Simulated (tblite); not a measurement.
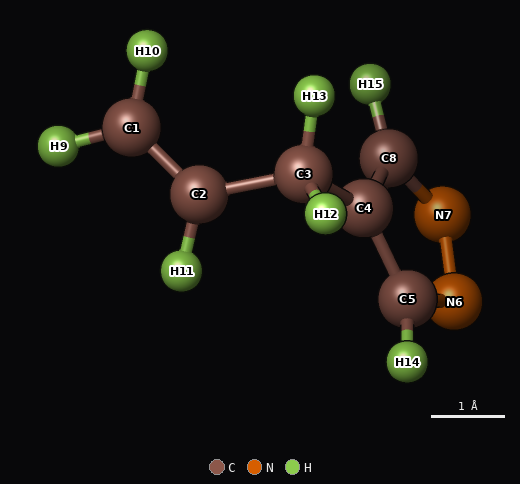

Fig. 1: The structure as given in the input (ball-and-stick view, seen at a tilt; atoms are numbered from 1 in the order of the input). Bond lengths as drawn: C–C 1.32 to 1.50 Å, C–H 1.08 to 1.10 Å, C–N 1.33 Å and N–N 1.34 Å.

**C6H7N2 (charge −1): molecular dynamics (part 1 of 3)**

System: C6H7N2, charge −1.
Method: GFN2-xTB Langevin dynamics, gas phase (tblite 0.8.0).

It belongs to a series of runs on one base structure; here: constitutional isomer.

**What the program printed**
```
t/fs     T/K      E/eV
    0.0   239.3   -609.63126
   25.0   131.6   -609.26358
   50.0   185.7   -609.26289
   75.0   184.4   -609.21671
  100.0   251.2   -609.23733
  125.0   211.8   -609.32052
  150.0   216.0   -609.28862
  175.0   273.4   -609.22587
  200.0   304.5   -609.20775
  225.0   264.4   -609.09465
  250.0   277.1   -609.05857
  275.0   471.3   -609.14086
  300.0   323.3   -608.84282
  325.0   467.1   -608.87109
  350.0   434.9   -608.89200
  375.0   481.9   -609.06988
  400.0   305.8   -608.92779
  425.0   313.1   -609.10719
  450.0   256.1   -609.14486
  475.0   258.1   -609.15936
  500.0   286.2   -609.01293
  525.0   299.4   -608.82313
  550.0   326.2   -608.84362
  575.0   303.3   -608.94951
  600.0   395.1   -609.02992
  625.0   286.0   -608.68154
  650.0   451.4   -608.69455
  675.0   366.2   -608.57461
  700.0   485.8   -608.91142
  725.0   371.2   -608.37124
  750.0   404.1   -608.45303
  775.0   614.0   -608.86521
  800.0   544.4   -608.58929
  825.0   452.7   -608.69499
  850.0   472.4   -608.43290
  875.0   462.6   -608.53764
  900.0   461.5   -608.57866
  925.0   599.5   -608.77785
  950.0   600.0   -608.58298
  975.0   608.6   -608.75106
 1000.0   486.5   -608.60965
```

**Trajectory as extended XYZ (Å, eV, eV/Å), 41 frames, from step=0 to step=40**
```
15
Properties=species:S:1:pos:R:3:forces:R:3 step=0 time_fs=0.0 energy=-609.63126 temperature=239.3
C     1.5091   -1.5161    1.3304   -0.0022   0.0037   0.0011
C     0.5223   -1.3822    0.4584    0.0050  -0.0080   0.0016
C     0.5508   -0.5094   -0.7494   -0.0024  -0.0004   0.0034
C    -0.4326    0.6069   -0.5326    0.0006   0.0020  -0.0003
C    -1.7816    0.6631   -0.8884   -0.0018  -0.0006   0.0034
N    -2.3193    1.8207   -0.5071   -0.0005   0.0014  -0.0004
N    -1.3682    2.5432    0.1045   -0.0010   0.0015  -0.0003
C    -0.2404    1.8341    0.1047   -0.0019   0.0021  -0.0002
H     1.4084   -2.0994    2.2336    0.0057  -0.0027  -0.0020
H     2.4603   -1.0269    1.1870    0.0001   0.0019   0.0015
H    -0.4270   -1.8723    0.6429   -0.0027  -0.0031  -0.0050
H     0.2569   -1.0844   -1.6371    0.0029  -0.0071   0.0062
H     1.5598   -0.1118   -0.9060   -0.0036   0.0012  -0.0022
H    -2.3697   -0.0828   -1.4096    0.0013   0.0073  -0.0047
H     0.6667    2.2254    0.5469    0.0006   0.0009  -0.0023
15
Properties=species:S:1:pos:R:3:forces:R:3 step=1 time_fs=25.0 energy=-609.26358 temperature=131.6
C     1.4661   -1.5227    1.2702    0.9167   1.2841  -1.7599
C     0.5016   -1.3689    0.3798   -0.1879  -1.3219   0.9604
C     0.5564   -0.5045   -0.7637    0.4473   0.7273  -1.0973
C    -0.4547    0.5716   -0.4287    1.2732   0.3929  -0.2778
C    -1.7670    0.6224   -0.8229   -0.7051   0.6418  -0.5562
N    -2.2875    1.8196   -0.5389   -0.0317   0.7236   0.5691
N    -1.3388    2.6028    0.1034   -0.4630  -2.0670  -0.9164
C    -0.2506    1.8351    0.1552    0.8204   0.1284   0.1553
H     1.2858   -2.0281    2.1326   -0.0782  -1.3547   2.1880
H     2.4510   -1.0629    1.1112   -0.5531  -0.1331   0.2625
H    -0.4300   -1.9281    0.5154    0.1167   0.3396   0.0732
H     0.2969   -1.0701   -1.6729   -0.2469   0.3388  -0.0649
H     1.5896   -0.1132   -0.9145   -0.5645   0.0646   0.1272
H    -2.2812   -0.1170   -1.4419   -0.1441   0.2758   0.3897
H     0.7181    2.1866    0.5517   -0.5997  -0.0402  -0.0528
15
Properties=species:S:1:pos:R:3:forces:R:3 step=2 time_fs=50.0 energy=-609.26289 temperature=185.7
C     1.4421   -1.6023    1.2990    0.1899  -0.1672  -0.4359
C     0.5347   -1.4766    0.3305   -0.9418   0.4123   1.1850
C     0.5654   -0.4540   -0.7725    0.5533  -0.6729   0.3964
C    -0.4304    0.6606   -0.5152    1.3599  -0.5170   0.4752
C    -1.7714    0.6902   -0.8971    0.9845   1.7950   1.1373
N    -2.3388    1.8406   -0.5103    1.8953   0.4514   0.9083
N    -1.3451    2.5678    0.1683   -1.0525  -0.8978  -0.6768
C    -0.2143    1.8456    0.1951   -0.8403   0.5977  -0.0467
H     1.3737   -2.2592    2.1665   -0.2660   0.1734  -0.3680
H     2.3984   -1.1073    1.2057    0.0356   0.0612   0.0153
H    -0.4606   -1.9255    0.5081    0.5684   0.0149  -0.3006
H     0.2571   -0.9576   -1.6748   -0.1724  -0.2512  -0.6394
H     1.6409   -0.1958   -0.9000   -0.6337   0.5805   0.0272
H    -2.2841   -0.1014   -1.3236   -1.0227  -1.0670  -0.9642
H     0.6605    2.2483    0.7558   -0.6575  -0.5133  -0.7133
15
Properties=species:S:1:pos:R:3:forces:R:3 step=3 time_fs=75.0 energy=-609.21671 temperature=184.4
C     1.4779   -1.7235    1.2465   -0.4109  -1.0896   0.2970
C     0.5555   -1.4625    0.3339    0.7421   0.8532  -0.2833
C     0.5947   -0.3800   -0.7466    1.4013  -0.5907   1.8928
C    -0.4233    0.6769   -0.5501    0.5561   0.6112   0.1472
C    -1.7547    0.7393   -0.9478   -0.3575   0.4958   0.4211
N    -2.3713    1.8295   -0.4492    1.6837   0.0316   0.3355
N    -1.4058    2.5320    0.2606   -1.0362  -0.8192  -1.1236
C    -0.2523    1.8704    0.1592   -0.2052   0.9781   0.9970
H     1.4049   -2.6154    1.9204   -0.1107   0.9865  -0.5278
H     2.3698   -1.1616    1.3603    0.5314   0.3872  -0.0260
H    -0.2962   -2.0619    0.3179   -1.3693  -0.8949  -0.0799
H     0.5493   -0.8795   -1.6729   -0.5708  -0.6494  -1.3956
H     1.6391   -0.0426   -0.6741   -0.1170   0.7763  -0.1008
H    -2.2467    0.0302   -1.5987   -0.2574  -0.0231   0.0846
H     0.5953    2.3928    0.6802   -0.4795  -1.0530  -0.6383
15
Properties=species:S:1:pos:R:3:forces:R:3 step=4 time_fs=100.0 energy=-609.23733 temperature=251.2
C     1.4624   -1.7656    1.1985    0.3688   1.5888  -1.4241
C     0.5556   -1.4159    0.2597    0.9390  -0.2243   0.9763
C     0.6866   -0.3052   -0.7779    0.5754  -1.3781   1.9428
C    -0.3998    0.6598   -0.5224   -0.3843   0.8934   0.2170
C    -1.7439    0.6847   -0.8894   -1.3548  -0.1133  -0.2159
N    -2.3460    1.7945   -0.4260   -0.3507  -0.0705  -0.1516
N    -1.4515    2.5571    0.2581   -0.1969  -1.8279  -0.9644
C    -0.3302    1.8475    0.2034    1.6597   1.4506   0.9458
H     1.3406   -2.4689    1.9999   -0.2675  -0.1370  -0.1064
H     2.4543   -1.2321    1.1943   -1.0217  -0.6215   0.0839
H    -0.3984   -1.8929    0.2560   -0.5423  -0.3418   0.0671
H     0.6204   -0.7628   -1.7284   -0.2191  -0.3892  -1.3212
H     1.7085    0.0219   -0.6160    0.1294   0.9106  -0.2780
H    -2.3940   -0.0649   -1.4325    0.9565   0.7937   0.5007
H     0.5604    2.3148    0.6766   -0.2914  -0.5337  -0.2720
15
Properties=species:S:1:pos:R:3:forces:R:3 step=5 time_fs=125.0 energy=-609.32052 temperature=211.8
C     1.4423   -1.7222    1.1657    0.1194   1.3262  -1.6914
C     0.5971   -1.3867    0.1942   -1.2321  -0.8852   0.9118
C     0.6967   -0.2647   -0.7644    1.0027  -1.1332  -0.0299
C    -0.3707    0.7031   -0.4671    0.0156   0.3267   0.3705
C    -1.7039    0.6316   -0.8468   -1.1838  -0.2413  -0.3572
N    -2.3582    1.7140   -0.4325   -0.4312   0.0709  -0.1194
N    -1.5199    2.5036    0.2261    0.9202  -0.2880   0.3049
C    -0.3091    1.8944    0.2439   -1.4165   0.3379  -0.1704
H     1.2360   -2.4129    1.9114   -0.2220  -1.0863   0.9407
H     2.4009   -1.2302    1.1635    0.1739   0.0290   0.3443
H    -0.3925   -1.8953    0.1269    0.6857   0.2601   0.2495
H     0.4458   -0.7133   -1.7210    0.3935   0.1150  -0.6869
H     1.7466    0.0840   -0.7131   -0.5202   0.4156  -0.3553
H    -2.3325   -0.1425   -1.3356    0.8805   0.3524   0.0989
H     0.4650    2.2872    0.8453    0.8143   0.4002   0.1903
15
Properties=species:S:1:pos:R:3:forces:R:3 step=6 time_fs=150.0 energy=-609.28862 temperature=216.0
C     1.4713   -1.7452    1.0769    1.8573  -0.3691   1.8979
C     0.5936   -1.3962    0.1952   -1.8308  -0.1466  -1.0506
C     0.7156   -0.2779   -0.7732    0.3543  -0.1994   0.0015
C    -0.3410    0.7375   -0.4525   -0.6914   0.3804   0.0964
C    -1.6935    0.6144   -0.8080    0.1269   0.9990  -0.1395
N    -2.4040    1.6808   -0.4281    0.9766   0.0483   0.5320
N    -1.5787    2.4976    0.2466    1.3586  -0.4772   0.2682
C    -0.3146    1.9461    0.2876   -2.1278  -0.5326  -1.3724
H     1.3329   -2.5493    1.8336    0.1449   0.7188  -0.6933
H     2.4031   -1.1534    1.1386   -0.4196  -0.6166   0.1751
H    -0.3552   -1.9255    0.1353    0.0141  -0.0327  -0.0041
H     0.6135   -0.7524   -1.8061    0.1959   0.9771   0.8596
H     1.6953    0.1830   -0.5761    0.0163  -0.0639  -0.6806
H    -2.1576   -0.0405   -1.5043   -0.1573  -0.8379  -0.2359
H     0.5329    2.4784    0.6578    0.1821   0.1523   0.3459
15
Properties=species:S:1:pos:R:3:forces:R:3 step=7 time_fs=175.0 energy=-609.22587 temperature=273.4
C     1.5141   -1.8233    0.9847    1.0636   0.3211   1.1703
C     0.5643   -1.4050    0.1852   -0.3016   0.5853   0.1534
C     0.6768   -0.2805   -0.7690    0.1651  -0.1312  -0.7781
C    -0.3692    0.7336   -0.4533   -0.5878   1.1911   0.2667
C    -1.7161    0.6781   -0.8696    1.3935   0.4214   1.1867
N    -2.3796    1.7167   -0.3722   -0.2829   0.0836  -0.0882
N    -1.5505    2.4927    0.3166    1.6227   0.0520   0.1740
C    -0.2897    1.9584    0.2806   -0.7597  -1.3919  -0.5227
H     1.2680   -2.5001    1.8116    0.5142   0.1267  -0.4435
H     2.5125   -1.3226    0.9798   -0.8224  -0.8205   0.0167
H    -0.4328   -1.7532    0.3417   -0.5144  -0.4423  -0.1981
H     0.4603   -0.7197   -1.7961    0.6180   0.7134   0.6762
H     1.6677    0.2016   -0.6506   -0.2265  -0.4284  -0.5932
H    -2.1446   -0.1623   -1.3455   -0.6600  -0.4046  -0.6159
H     0.6486    2.2934    0.7906   -1.2219   0.1242  -0.4043
15
Properties=species:S:1:pos:R:3:forces:R:3 step=8 time_fs=200.0 energy=-609.20775 temperature=304.5
C     1.5338   -1.8469    0.9191   -2.3881  -0.2953  -0.5615
C     0.5132   -1.4153    0.1648    1.4399   0.2980   0.0141
C     0.7327   -0.2911   -0.8434   -2.8722  -0.6530   0.4226
C    -0.3722    0.7182   -0.5138   -0.9437   1.2014   0.9560
C    -1.7644    0.7271   -0.8043    1.3553  -0.2448  -0.3782
N    -2.3682    1.7889   -0.2833   -1.1561  -0.4679  -0.8688
N    -1.5060    2.5251    0.3805    1.7774  -0.7662   0.6021
C    -0.3272    1.8672    0.3192    1.3468   0.1304  -0.1476
H     1.3512   -2.6020    1.6603    0.3542  -0.0860   0.2353
H     2.4786   -1.4797    0.7095    1.5829   0.3938   0.1522
H    -0.4715   -1.8297    0.3274   -0.0776   0.2880  -0.2639
H     0.4682   -0.6923   -1.8552    0.7102   0.3464   0.4502
H     1.7039    0.1514   -0.7295    0.3735  -0.0013  -0.2936
H    -2.2264    0.0448   -1.4923   -0.5353  -0.1770  -0.0425
H     0.6253    2.2183    0.7959   -0.9672   0.0335  -0.2764
15
Properties=species:S:1:pos:R:3:forces:R:3 step=9 time_fs=225.0 energy=-609.09465 temperature=264.4
C     1.5499   -1.8557    0.8467    0.4232   1.1152  -0.7640
C     0.5477   -1.4555    0.0999   -0.1620  -0.0340  -1.6909
C     0.5616   -0.2687   -0.8665    0.2882  -1.1763   0.1638
C    -0.4430    0.7047   -0.4518   -0.8922   1.2968  -0.0625
C    -1.7878    0.8278   -0.8820    1.9446  -1.2817   0.6734
N    -2.3065    1.8517   -0.2512   -2.9667   0.2932  -0.4489
N    -1.4335    2.4420    0.5060    0.9142   1.3837   0.4440
C    -0.2576    1.8386    0.3549   -0.7990  -1.2437  -0.5126
H     1.4343   -2.6480    1.4821   -0.1951  -1.9065   1.4487
H     2.5163   -1.4183    0.8579    0.4802   0.6912   0.0703
H    -0.2824   -2.1828    0.0485   -0.1029   1.0530   0.0488
H     0.2951   -0.6003   -1.8799    0.2732  -0.2485   0.0363
H     1.5118    0.2710   -0.8822    0.3627  -0.5495   0.0326
H    -2.2751    0.0679   -1.4798   -0.4002   0.4035  -0.0779
H     0.6310    2.2235    0.7654    0.8317   0.2036   0.6388
15
Properties=species:S:1:pos:R:3:forces:R:3 step=10 time_fs=250.0 energy=-609.05857 temperature=277.1
C     1.5595   -1.8600    0.7149    3.1643  -0.6678   1.8403
C     0.5343   -1.5741   -0.0300   -0.2025   1.2971  -0.4651
C     0.5658   -0.3543   -0.9202   -0.0308   0.9945   0.0877
C    -0.4233    0.7204   -0.4986   -1.1567   0.9754   1.4991
C    -1.8094    0.9325   -0.8126    1.4565  -1.3037  -0.8130
N    -2.3292    1.9585   -0.1693   -0.9396  -0.2319  -1.2621
N    -1.3878    2.4884    0.5613    0.7070   0.2845   1.4774
C    -0.2850    1.7453    0.4788    0.3907   0.1153  -0.1901
H     1.6236   -2.6952    1.4325   -0.5259   0.2288  -0.3730
H     2.5877   -1.3504    0.7576   -1.7495  -0.2976  -0.5924
H    -0.3781   -2.1457    0.1251    0.0247   0.3162  -0.4475
H     0.3041   -0.6301   -1.9211   -0.3722  -0.4413  -0.8522
H     1.5875    0.1372   -1.0321   -0.8281  -0.8086   0.6425
H    -2.3379    0.3580   -1.5661   -0.2777   0.0319   0.0753
H     0.4824    2.0789    1.1835    0.3399  -0.4929  -0.6269
15
Properties=species:S:1:pos:R:3:forces:R:3 step=11 time_fs=275.0 energy=-609.14086 temperature=471.3
C     1.5659   -1.9009    0.6578    0.4781   0.9544   0.5455
C     0.5873   -1.4613   -0.1349    0.4060  -1.1187   1.4686
C     0.4514   -0.2764   -0.9600    1.2440   0.4001  -2.4167
C    -0.5034    0.6806   -0.4123    0.2302  -0.0242   0.1781
C    -1.7775    0.9364   -0.8621   -0.9407   0.8848   0.3929
N    -2.2593    1.9923   -0.1929   -0.5170   0.2873   0.3917
N    -1.3325    2.4197    0.7024   -1.1643  -0.0340  -0.9443
C    -0.2773    1.6480    0.5511    0.6214   0.5520   0.8205
H     1.5593   -2.7608    1.3213   -0.6033  -0.0383  -0.3689
H     2.4342   -1.2858    0.9125   -0.0525  -0.1185  -0.7344
H    -0.3506   -1.9974   -0.0845   -0.0998  -0.4140  -0.2552
H     0.0623   -0.6110   -1.9398   -0.3020  -0.1825   0.0305
H     1.3505    0.2956   -1.3076    0.2009  -0.6338   0.9410
H    -2.4082    0.4507   -1.6089    0.3822   0.0500   0.1809
H     0.5839    1.9263    1.1585    0.1167  -0.5646  -0.2304
15
Properties=species:S:1:pos:R:3:forces:R:3 step=12 time_fs=300.0 energy=-608.84282 temperature=323.3
C     1.5722   -1.7973    0.6000   -2.2920   1.0270  -2.4994
C     0.5241   -1.4551   -0.1910   -0.4813  -1.9680   2.7344
C     0.4472   -0.3612   -1.1137    0.1435   2.2820  -1.3573
C    -0.4036    0.7239   -0.4014   -0.8574  -1.3914  -1.4490
C    -1.6889    0.9924   -0.8611   -1.8129   1.5728  -0.4717
N    -2.2712    2.0095   -0.1809    1.4580  -0.5036   0.4778
N    -1.3988    2.3811    0.8159    0.3168  -1.9029  -1.1832
C    -0.3217    1.5526    0.6952    0.0367   1.2639   1.1892
H     1.5826   -2.5298    1.3147   -0.4582  -1.4325   1.5415
H     2.4944   -1.4136    0.3695    2.0793   0.9635  -0.4432
H    -0.4746   -1.8659    0.1609    1.0011   0.2849  -0.7744
H     0.1204   -0.5373   -2.2015   -0.5514  -0.2535   1.6113
H     1.4093    0.1002   -1.3284    0.7785  -0.0248   0.4437
H    -2.2760    0.6429   -1.7371    0.7329  -0.0939   0.5440
H     0.4628    1.5769    1.4586   -0.0936   0.1764  -0.3638
15
Properties=species:S:1:pos:R:3:forces:R:3 step=13 time_fs=325.0 energy=-608.87109 temperature=467.1
C     1.6010   -1.6848    0.5264    2.5254   0.1340   1.6359
C     0.4982   -1.3420   -0.0800   -1.7626  -2.1052  -0.6086
C     0.4733   -0.2811   -1.0813   -2.4383  -0.0712  -1.4465
C    -0.4245    0.7258   -0.4449   -0.4052  -0.5052  -2.1494
C    -1.6618    1.0755   -0.9860   -0.7465   1.0550   1.8472
N    -2.2923    1.9283   -0.1488    1.3773  -0.4454   0.4542
N    -1.4642    2.1572    0.8985    1.1190  -0.2512  -0.5957
C    -0.2866    1.4642    0.6770   -1.2532   1.3949   1.7091
H     1.7931   -2.3113    1.4583   -0.6856   0.6384  -1.4990
H     2.4974   -1.0874    0.2267   -0.4983  -0.6277   0.4980
H    -0.4402   -1.9533    0.0640    0.8231   0.9750   0.0258
H     0.0203   -0.4578   -2.1262    0.4078  -0.5657   1.3719
H     1.4013    0.1170   -1.2666    2.5131   0.8592  -0.2479
H    -2.1926    0.7903   -1.8467   -0.1951  -0.5694  -0.9900
H     0.6185    1.5141    1.3022   -0.7810   0.0844  -0.0050
```

Run time: the tblite run behind this (15 atoms in its input) took 36 s of wall time on one thread (processor not recorded).
